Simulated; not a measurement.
**Run report: HfHClF4, molecular dynamics (part 1 of 3)**

The run: molecular dynamics of HfHClF4. Method and program: RKS PBE0-D4/def2-SVP.

It belongs to a series of runs on one base structure; here: dynamics from the highest image of the converged band. Figures and captions count atoms from 1; the log counts them from 0 in places.

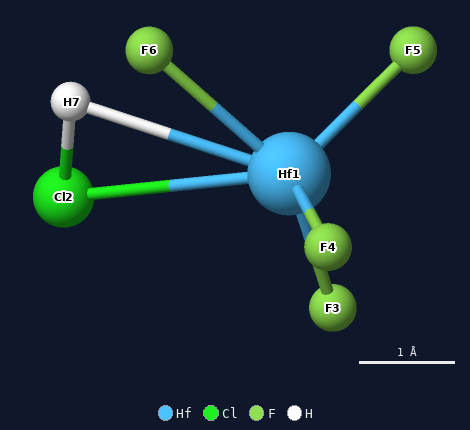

**Figure 1.** The input geometry (ball-and-stick view, seen at a tilt; atoms are numbered from 1 in the order of the input). Sticks mark near contacts. Bond lengths as drawn: Cl–H 1.43 Å, Cl–Hf 2.69 Å, F–Hf 1.89 to 2.07 Å and H–Hf 2.43 Å.

Input file
```yaml
crystal:
  periodic: [false, false, false]
  atoms:
    - { symbol: Hf, position_ang: [-0.358824, -7.0e-06, -0.060225] }
    - { symbol: Cl, position_ang: [-0.020312, 0.000137, 2.611931] }
    - { symbol: F, position_ang: [1.545724, -8.7e-05, -0.025395] }
    - { symbol: F, position_ang: [-0.716571, 1.546717, -1.092159] }
    - { symbol: F, position_ang: [-0.71661, -1.546653, -1.092265] }
    - { symbol: F, position_ang: [-2.102168, -0.000113, 1.048116] }
    - { symbol: H, position_ang: [-1.372338, 6.0e-06, 2.152496] }
basis:
  gaussian: { orbitals: def2-SVP }
hamiltonian:
  xc: pbe0
  dispersion: d4
md:
  timestep: 0.5
  n_steps: 200
  ensemble: nve
  temperature: 100.0
  initial_velocities: maxwell_boltzmann
  seed: 10290
```

Run on 2 threads of Arm Neoverse V2, 24 GiB of memory available, shared host.

Run as:
```bash
dft run input.yaml --threads 2 --pin off --max-ram 3072MiB --backend cpu --events-out ev --progress --plain --runs-dir out
```

What the program printed
```
Engine: dft, aarch64-unknown-linux-gnu
Functional definition: PBE0
  parameter a = 0.25
  parameter kappa = 0.804
  parameter beta = 0.06672455060314922
  exchange = (1 - a)*pbe_x(kappa = kappa, mu = beta*pi^2/3) + a*exact_x
  correlation = pbe_c(beta = beta)
1120 factors; integrals over basis functions are off by at most 4.0e-4 eV
mean field evaluation 1: about -24688.3351 eV, gradient 6.4e1 eV
mean field evaluation 2: about -24662.0465 eV, gradient 1.4e2 eV
mean field evaluation 4: about -24695.0657 eV, gradient 5.9e0 eV
mean field evaluation 8: about -24695.1733 eV, gradient 7.2e-2 eV
mean field evaluation 16: about -24695.1733 eV, gradient 8.8e-5 eV
mean field -24695.17333406 eV, -907.5308810369 hartree, gradient 8.8e-5 eV, S^2 0.000000; 0 other end points of the search recorded, 0 dependent functions left out
the calculation of the forces begins
reference -24695.17339065 eV, -907.5308831167 hartree; 33, 33 occupied and 78, 78 virtual orbitals, 1120 factors
md step     0: t =     0.00 fs  T =   100.0 K  F+E_penalty+E_count = -24695.29391716 eV  E_kin = 0.064630 eV  conserved = -24695.22928716 eV  (26 SCF iters)
these checks for a lower state are left out or cut short: starts, cluster_reference, orbital_swaps, neighbouring_geometries, increment
1120 factors; integrals over basis functions are off by at most 4.0e-4 eV
mean field -24695.17325673 eV, -907.5308781953 hartree, gradient 1.9e-5 eV, S^2 0.000000; 0 other end points of the search recorded, 0 dependent functions left out
the calculation of the forces begins
reference -24695.17331333 eV, -907.5308802753 hartree; 33, 33 occupied and 78, 78 virtual orbitals, 1120 factors
md step     1: t =     0.50 fs  T =    99.9 K  F+E_penalty+E_count = -24695.29384902 eV  E_kin = 0.064562 eV  conserved = -24695.22928688 eV  (32 SCF iters)
[... from here on the SCF iterations and repeated set-up lines of each step are left out, up to the last step ...]
md step     2: t =     1.00 fs  T =    99.5 K  F+E_penalty+E_count = -24695.29357295 eV  E_kin = 0.064287 eV  conserved = -24695.22928628 eV  (32 SCF iters)
md step     3: t =     1.50 fs  T =    98.7 K  F+E_penalty+E_count = -24695.29309779 eV  E_kin = 0.063812 eV  conserved = -24695.22928539 eV  (32 SCF iters)
md step     4: t =     2.00 fs  T =    97.7 K  F+E_penalty+E_count = -24695.29243720 eV  E_kin = 0.063153 eV  conserved = -24695.22928442 eV  (32 SCF iters)
md step     5: t =     2.50 fs  T =    96.4 K  F+E_penalty+E_count = -24695.29160831 eV  E_kin = 0.062325 eV  conserved = -24695.22928309 eV  (32 SCF iters)
md step     6: t =     3.00 fs  T =    94.9 K  F+E_penalty+E_count = -24695.29063183 eV  E_kin = 0.061350 eV  conserved = -24695.22928164 eV  (32 SCF iters)
md step     7: t =     3.50 fs  T =    93.2 K  F+E_penalty+E_count = -24695.28953031 eV  E_kin = 0.060250 eV  conserved = -24695.22928014 eV  (32 SCF iters)
md step     8: t =     4.00 fs  T =    91.4 K  F+E_penalty+E_count = -24695.28832722 eV  E_kin = 0.059049 eV  conserved = -24695.22927865 eV  (32 SCF iters)
md step     9: t =     4.50 fs  T =    89.4 K  F+E_penalty+E_count = -24695.28704591 eV  E_kin = 0.057769 eV  conserved = -24695.22927722 eV  (32 SCF iters)
md step    10: t =     5.00 fs  T =    87.3 K  F+E_penalty+E_count = -24695.28570868 eV  E_kin = 0.056433 eV  conserved = -24695.22927591 eV  (32 SCF iters)
md step    11: t =     5.50 fs  T =    85.2 K  F+E_penalty+E_count = -24695.28433612 eV  E_kin = 0.055061 eV  conserved = -24695.22927475 eV  (32 SCF iters)
md step    12: t =     6.00 fs  T =    83.0 K  F+E_penalty+E_count = -24695.28294663 eV  E_kin = 0.053673 eV  conserved = -24695.22927374 eV  (32 SCF iters)
md step    13: t =     6.50 fs  T =    80.9 K  F+E_penalty+E_count = -24695.28155629 eV  E_kin = 0.052283 eV  conserved = -24695.22927286 eV  (32 SCF iters)
md step    14: t =     7.00 fs  T =    78.8 K  F+E_penalty+E_count = -24695.28017896 eV  E_kin = 0.050907 eV  conserved = -24695.22927211 eV  (32 SCF iters)
md step    15: t =     7.50 fs  T =    76.7 K  F+E_penalty+E_count = -24695.27882662 eV  E_kin = 0.049555 eV  conserved = -24695.22927145 eV  (32 SCF iters)
md step    16: t =     8.00 fs  T =    74.6 K  F+E_penalty+E_count = -24695.27750982 eV  E_kin = 0.048239 eV  conserved = -24695.22927084 eV  (28 SCF iters)
md step    17: t =     8.50 fs  T =    72.7 K  F+E_penalty+E_count = -24695.27623818 eV  E_kin = 0.046968 eV  conserved = -24695.22927028 eV  (32 SCF iters)
md step    18: t =     9.00 fs  T =    70.8 K  F+E_penalty+E_count = -24695.27502086 eV  E_kin = 0.045751 eV  conserved = -24695.22926971 eV  (25 SCF iters)
md step    19: t =     9.50 fs  T =    69.0 K  F+E_penalty+E_count = -24695.27386698 eV  E_kin = 0.044598 eV  conserved = -24695.22926913 eV  (25 SCF iters)
md step    20: t =    10.00 fs  T =    67.3 K  F+E_penalty+E_count = -24695.27278570 eV  E_kin = 0.043517 eV  conserved = -24695.22926856 eV  (25 SCF iters)
md step    21: t =    10.50 fs  T =    65.8 K  F+E_penalty+E_count = -24695.27178622 eV  E_kin = 0.042518 eV  conserved = -24695.22926799 eV  (25 SCF iters)
md step    22: t =    11.00 fs  T =    64.4 K  F+E_penalty+E_count = -24695.27087749 eV  E_kin = 0.041610 eV  conserved = -24695.22926747 eV  (25 SCF iters)
md step    23: t =    11.50 fs  T =    63.1 K  F+E_penalty+E_count = -24695.27006778 eV  E_kin = 0.040801 eV  conserved = -24695.22926702 eV  (25 SCF iters)
md step    24: t =    12.00 fs  T =    62.0 K  F+E_penalty+E_count = -24695.26936409 eV  E_kin = 0.040097 eV  conserved = -24695.22926670 eV  (25 SCF iters)
md step    25: t =    12.50 fs  T =    61.1 K  F+E_penalty+E_count = -24695.26877144 eV  E_kin = 0.039505 eV  conserved = -24695.22926654 eV  (25 SCF iters)
md step    26: t =    13.00 fs  T =    60.4 K  F+E_penalty+E_count = -24695.26829223 eV  E_kin = 0.039026 eV  conserved = -24695.22926658 eV  (25 SCF iters)
md step    27: t =    13.50 fs  T =    59.8 K  F+E_penalty+E_count = -24695.26792569 eV  E_kin = 0.038659 eV  conserved = -24695.22926684 eV  (26 SCF iters)
md step    28: t =    14.00 fs  T =    59.4 K  F+E_penalty+E_count = -24695.26766750 eV  E_kin = 0.038400 eV  conserved = -24695.22926734 eV  (25 SCF iters)
md step    29: t =    14.50 fs  T =    59.2 K  F+E_penalty+E_count = -24695.26750960 eV  E_kin = 0.038242 eV  conserved = -24695.22926807 eV  (25 SCF iters)
md step    30: t =    15.00 fs  T =    59.1 K  F+E_penalty+E_count = -24695.26744037 eV  E_kin = 0.038171 eV  conserved = -24695.22926899 eV  (25 SCF iters)
md step    31: t =    15.50 fs  T =    59.1 K  F+E_penalty+E_count = -24695.26744515 eV  E_kin = 0.038175 eV  conserved = -24695.22927020 eV  (25 SCF iters)
md step    32: t =    16.00 fs  T =    59.2 K  F+E_penalty+E_count = -24695.26750645 eV  E_kin = 0.038235 eV  conserved = -24695.22927137 eV  (25 SCF iters)
md step    33: t =    16.50 fs  T =    59.3 K  F+E_penalty+E_count = -24695.26760566 eV  E_kin = 0.038333 eV  conserved = -24695.22927255 eV  (25 SCF iters)
md step    34: t =    17.00 fs  T =    59.5 K  F+E_penalty+E_count = -24695.26772370 eV  E_kin = 0.038450 eV  conserved = -24695.22927369 eV  (25 SCF iters)
md step    35: t =    17.50 fs  T =    59.7 K  F+E_penalty+E_count = -24695.26784231 eV  E_kin = 0.038568 eV  conserved = -24695.22927471 eV  (25 SCF iters)
md step    36: t =    18.00 fs  T =    59.8 K  F+E_penalty+E_count = -24695.26794521 eV  E_kin = 0.038670 eV  conserved = -24695.22927563 eV  (25 SCF iters)
md step    37: t =    18.50 fs  T =    59.9 K  F+E_penalty+E_count = -24695.26801874 eV  E_kin = 0.038742 eV  conserved = -24695.22927624 eV  (25 SCF iters)
md step    38: t =    19.00 fs  T =    60.0 K  F+E_penalty+E_count = -24695.26805293 eV  E_kin = 0.038776 eV  conserved = -24695.22927663 eV  (28 SCF iters)
md step    39: t =    19.50 fs  T =    60.0 K  F+E_penalty+E_count = -24695.26804136 eV  E_kin = 0.038765 eV  conserved = -24695.22927680 eV  (32 SCF iters)
md step    40: t =    20.00 fs  T =    59.9 K  F+E_penalty+E_count = -24695.26798098 eV  E_kin = 0.038704 eV  conserved = -24695.22927680 eV  (32 SCF iters)
md step    41: t =    20.50 fs  T =    59.7 K  F+E_penalty+E_count = -24695.26787139 eV  E_kin = 0.038595 eV  conserved = -24695.22927669 eV  (32 SCF iters)
md step    42: t =    21.00 fs  T =    59.5 K  F+E_penalty+E_count = -24695.26771387 eV  E_kin = 0.038437 eV  conserved = -24695.22927655 eV  (32 SCF iters)
md step    43: t =    21.50 fs  T =    59.2 K  F+E_penalty+E_count = -24695.26751012 eV  E_kin = 0.038234 eV  conserved = -24695.22927646 eV  (32 SCF iters)
md step    44: t =    22.00 fs  T =    58.8 K  F+E_penalty+E_count = -24695.26726115 eV  E_kin = 0.037985 eV  conserved = -24695.22927647 eV  (32 SCF iters)
md step    45: t =    22.50 fs  T =    58.3 K  F+E_penalty+E_count = -24695.26696637 eV  E_kin = 0.037690 eV  conserved = -24695.22927662 eV  (31 SCF iters)
md step    46: t =    23.00 fs  T =    57.8 K  F+E_penalty+E_count = -24695.26662309 eV  E_kin = 0.037346 eV  conserved = -24695.22927690 eV  (32 SCF iters)
md step    47: t =    23.50 fs  T =    57.2 K  F+E_penalty+E_count = -24695.26622664 eV  E_kin = 0.036949 eV  conserved = -24695.22927727 eV  (32 SCF iters)
md step    48: t =    24.00 fs  T =    56.5 K  F+E_penalty+E_count = -24695.26577103 eV  E_kin = 0.036493 eV  conserved = -24695.22927767 eV  (32 SCF iters)
md step    49: t =    24.50 fs  T =    55.7 K  F+E_penalty+E_count = -24695.26524997 eV  E_kin = 0.035972 eV  conserved = -24695.22927799 eV  (32 SCF iters)
md step    50: t =    25.00 fs  T =    54.7 K  F+E_penalty+E_count = -24695.26465834 eV  E_kin = 0.035380 eV  conserved = -24695.22927816 eV  (32 SCF iters)
md step    51: t =    25.50 fs  T =    53.7 K  F+E_penalty+E_count = -24695.26399364 eV  E_kin = 0.034716 eV  conserved = -24695.22927809 eV  (32 SCF iters)
md step    52: t =    26.00 fs  T =    52.6 K  F+E_penalty+E_count = -24695.26325711 eV  E_kin = 0.033979 eV  conserved = -24695.22927773 eV  (32 SCF iters)
md step    53: t =    26.50 fs  T =    51.3 K  F+E_penalty+E_count = -24695.26245461 eV  E_kin = 0.033178 eV  conserved = -24695.22927707 eV  (32 SCF iters)
md step    54: t =    27.00 fs  T =    50.0 K  F+E_penalty+E_count = -24695.26159670 eV  E_kin = 0.032321 eV  conserved = -24695.22927614 eV  (32 SCF iters)
md step    55: t =    27.50 fs  T =    48.6 K  F+E_penalty+E_count = -24695.26069817 eV  E_kin = 0.031423 eV  conserved = -24695.22927502 eV  (32 SCF iters)
md step    56: t =    28.00 fs  T =    47.2 K  F+E_penalty+E_count = -24695.25977697 eV  E_kin = 0.030503 eV  conserved = -24695.22927379 eV  (28 SCF iters)
md step    57: t =    28.50 fs  T =    45.8 K  F+E_penalty+E_count = -24695.25885265 eV  E_kin = 0.029580 eV  conserved = -24695.22927258 eV  (32 SCF iters)
md step    58: t =    29.00 fs  T =    44.4 K  F+E_penalty+E_count = -24695.25794449 eV  E_kin = 0.028673 eV  conserved = -24695.22927146 eV  (32 SCF iters)
md step    59: t =    29.50 fs  T =    43.0 K  F+E_penalty+E_count = -24695.25706987 eV  E_kin = 0.027799 eV  conserved = -24695.22927062 eV  (32 SCF iters)
md step    60: t =    30.00 fs  T =    41.7 K  F+E_penalty+E_count = -24695.25624252 eV  E_kin = 0.026972 eV  conserved = -24695.22927004 eV  (32 SCF iters)
md step    61: t =    30.50 fs  T =    40.5 K  F+E_penalty+E_count = -24695.25547175 eV  E_kin = 0.026202 eV  conserved = -24695.22926977 eV  (32 SCF iters)
md step    62: t =    31.00 fs  T =    39.4 K  F+E_penalty+E_count = -24695.25476203 eV  E_kin = 0.025492 eV  conserved = -24695.22926978 eV  (32 SCF iters)
md step    63: t =    31.50 fs  T =    38.4 K  F+E_penalty+E_count = -24695.25411347 eV  E_kin = 0.024843 eV  conserved = -24695.22927000 eV  (32 SCF iters)
md step    64: t =    32.00 fs  T =    37.5 K  F+E_penalty+E_count = -24695.25352305 eV  E_kin = 0.024253 eV  conserved = -24695.22927031 eV  (32 SCF iters)
md step    65: t =    32.50 fs  T =    36.7 K  F+E_penalty+E_count = -24695.25298640 eV  E_kin = 0.023716 eV  conserved = -24695.22927058 eV  (32 SCF iters)
md step    66: t =    33.00 fs  T =    35.9 K  F+E_penalty+E_count = -24695.25249990 eV  E_kin = 0.023229 eV  conserved = -24695.22927067 eV  (32 SCF iters)
md step    67: t =    33.50 fs  T =    35.3 K  F+E_penalty+E_count = -24695.25206276 eV  E_kin = 0.022792 eV  conserved = -24695.22927049 eV  (32 SCF iters)
md step    68: t =    34.00 fs  T =    34.7 K  F+E_penalty+E_count = -24695.25167865 eV  E_kin = 0.022409 eV  conserved = -24695.22926997 eV  (32 SCF iters)
md step    69: t =    34.50 fs  T =    34.2 K  F+E_penalty+E_count = -24695.25135638 eV  E_kin = 0.022087 eV  conserved = -24695.22926907 eV  (32 SCF iters)
md step    70: t =    35.00 fs  T =    33.8 K  F+E_penalty+E_count = -24695.25110992 eV  E_kin = 0.021842 eV  conserved = -24695.22926800 eV  (32 SCF iters)
md step    71: t =    35.50 fs  T =    33.6 K  F+E_penalty+E_count = -24695.25095651 eV  E_kin = 0.021690 eV  conserved = -24695.22926686 eV  (32 SCF iters)
md step    72: t =    36.00 fs  T =    33.5 K  F+E_penalty+E_count = -24695.25091452 eV  E_kin = 0.021649 eV  conserved = -24695.22926584 eV  (32 SCF iters)
md step    73: t =    36.50 fs  T =    33.6 K  F+E_penalty+E_count = -24695.25100033 eV  E_kin = 0.021735 eV  conserved = -24695.22926512 eV  (32 SCF iters)
md step    74: t =    37.00 fs  T =    34.0 K  F+E_penalty+E_count = -24695.25122534 eV  E_kin = 0.021960 eV  conserved = -24695.22926486 eV  (28 SCF iters)
md step    75: t =    37.50 fs  T =    34.5 K  F+E_penalty+E_count = -24695.25159364 eV  E_kin = 0.022329 eV  conserved = -24695.22926513 eV  (32 SCF iters)
md step    76: t =    38.00 fs  T =    35.3 K  F+E_penalty+E_count = -24695.25210087 eV  E_kin = 0.022835 eV  conserved = -24695.22926591 eV  (32 SCF iters)
md step    77: t =    38.50 fs  T =    36.3 K  F+E_penalty+E_count = -24695.25273471 eV  E_kin = 0.023468 eV  conserved = -24695.22926708 eV  (32 SCF iters)
md step    78: t =    39.00 fs  T =    37.5 K  F+E_penalty+E_count = -24695.25347689 eV  E_kin = 0.024208 eV  conserved = -24695.22926857 eV  (32 SCF iters)
md step    79: t =    39.50 fs  T =    38.7 K  F+E_penalty+E_count = -24695.25430582 eV  E_kin = 0.025036 eV  conserved = -24695.22926988 eV  (32 SCF iters)
md step    80: t =    40.00 fs  T =    40.1 K  F+E_penalty+E_count = -24695.25520103 eV  E_kin = 0.025930 eV  conserved = -24695.22927093 eV  (32 SCF iters)
md step    81: t =    40.50 fs  T =    41.6 K  F+E_penalty+E_count = -24695.25614603 eV  E_kin = 0.026874 eV  conserved = -24695.22927157 eV  (32 SCF iters)
md step    82: t =    41.00 fs  T =    43.1 K  F+E_penalty+E_count = -24695.25713094 eV  E_kin = 0.027859 eV  conserved = -24695.22927173 eV  (32 SCF iters)
md step    83: t =    41.50 fs  T =    44.7 K  F+E_penalty+E_count = -24695.25815360 eV  E_kin = 0.028882 eV  conserved = -24695.22927142 eV  (32 SCF iters)
md step    84: t =    42.00 fs  T =    46.3 K  F+E_penalty+E_count = -24695.25921890 eV  E_kin = 0.029948 eV  conserved = -24695.22927067 eV  (32 SCF iters)
md step    85: t =    42.50 fs  T =    48.1 K  F+E_penalty+E_count = -24695.26033729 eV  E_kin = 0.031067 eV  conserved = -24695.22926990 eV  (32 SCF iters)
md step    86: t =    43.00 fs  T =    49.9 K  F+E_penalty+E_count = -24695.26152095 eV  E_kin = 0.032252 eV  conserved = -24695.22926922 eV  (32 SCF iters)
md step    87: t =    43.50 fs  T =    51.9 K  F+E_penalty+E_count = -24695.26278072 eV  E_kin = 0.033512 eV  conserved = -24695.22926885 eV  (32 SCF iters)
md step    88: t =    44.00 fs  T =    53.9 K  F+E_penalty+E_count = -24695.26412251 eV  E_kin = 0.034854 eV  conserved = -24695.22926893 eV  (32 SCF iters)
md step    89: t =    44.50 fs  T =    56.1 K  F+E_penalty+E_count = -24695.26554490 eV  E_kin = 0.036275 eV  conserved = -24695.22926954 eV  (32 SCF iters)
md step    90: t =    45.00 fs  T =    58.4 K  F+E_penalty+E_count = -24695.26703780 eV  E_kin = 0.037767 eV  conserved = -24695.22927067 eV  (32 SCF iters)
md step    91: t =    45.50 fs  T =    60.8 K  F+E_penalty+E_count = -24695.26858291 eV  E_kin = 0.039311 eV  conserved = -24695.22927218 eV  (32 SCF iters)
md step    92: t =    46.00 fs  T =    63.3 K  F+E_penalty+E_count = -24695.27015579 eV  E_kin = 0.040882 eV  conserved = -24695.22927386 eV  (28 SCF iters)
md step    93: t =    46.50 fs  T =    65.7 K  F+E_penalty+E_count = -24695.27172928 eV  E_kin = 0.042454 eV  conserved = -24695.22927544 eV  (32 SCF iters)
md step    94: t =    47.00 fs  T =    68.1 K  F+E_penalty+E_count = -24695.27327787 eV  E_kin = 0.044001 eV  conserved = -24695.22927681 eV  (32 SCF iters)
md step    95: t =    47.50 fs  T =    70.4 K  F+E_penalty+E_count = -24695.27478132 eV  E_kin = 0.045504 eV  conserved = -24695.22927747 eV  (32 SCF iters)
md step    96: t =    48.00 fs  T =    72.6 K  F+E_penalty+E_count = -24695.27622885 eV  E_kin = 0.046951 eV  conserved = -24695.22927745 eV  (32 SCF iters)
md step    97: t =    48.50 fs  T =    74.8 K  F+E_penalty+E_count = -24695.27762008 eV  E_kin = 0.048343 eV  conserved = -24695.22927680 eV  (32 SCF iters)
md step    98: t =    49.00 fs  T =    76.9 K  F+E_penalty+E_count = -24695.27896467 eV  E_kin = 0.049689 eV  conserved = -24695.22927570 eV  (32 SCF iters)
md step    99: t =    49.50 fs  T =    78.9 K  F+E_penalty+E_count = -24695.28027933 eV  E_kin = 0.051005 eV  conserved = -24695.22927443 eV  (32 SCF iters)
md step   100: t =    50.00 fs  T =    80.9 K  F+E_penalty+E_count = -24695.28158330 eV  E_kin = 0.052310 eV  conserved = -24695.22927335 eV  (32 SCF iters)
md step   101: t =    50.50 fs  T =    83.0 K  F+E_penalty+E_count = -24695.28289300 eV  E_kin = 0.053620 eV  conserved = -24695.22927275 eV  (32 SCF iters)
md step   102: t =    51.00 fs  T =    85.0 K  F+E_penalty+E_count = -24695.28421741 eV  E_kin = 0.054945 eV  conserved = -24695.22927282 eV  (32 SCF iters)
md step   103: t =    51.50 fs  T =    87.1 K  F+E_penalty+E_count = -24695.28555517 eV  E_kin = 0.056282 eV  conserved = -24695.22927356 eV  (32 SCF iters)
md step   104: t =    52.00 fs  T =    89.2 K  F+E_penalty+E_count = -24695.28689449 eV  E_kin = 0.057620 eV  conserved = -24695.22927481 eV  (32 SCF iters)
md step   105: t =    52.50 fs  T =    91.2 K  F+E_penalty+E_count = -24695.28821575 eV  E_kin = 0.058939 eV  conserved = -24695.22927629 eV  (32 SCF iters)
```

The PBE0-D4/def2-SVP dynamics run behind this (7 atoms in its input) took 10 min of wall time on 2 threads of Arm Neoverse V2. The machine was shared with other jobs. The program was a development build.
